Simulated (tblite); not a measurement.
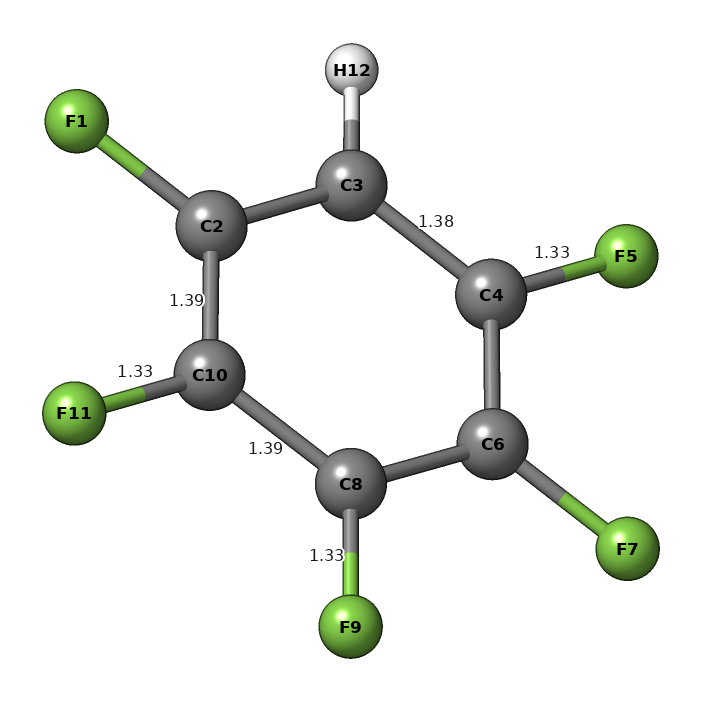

The numbers beside the sticks are distances in Å. Sticks don't show bond order. The geometry was computed by an optimisation with GFN2-xTB. A GFN2-xTB frequency run at this geometry shows a minimum.

Question: Assign a bond order to each marked bond.

Answer: C2–C10 aromatic; C3–C4 aromatic; C4–F5 single; C8–F9 single; C8–C10 aromatic; C10–F11 single.

Question: Give the structure as SMILES.

Answer: Fc1cc(F)c(F)c(F)c1F

The GFN2-xTB harmonic vibrations run behind this (12 atoms in its input) took 0.38 s (wall time) on 2 threads of AMD EPYC 7R13, with a peak memory of 0.18 GiB. The host was shared, so the time is rough.
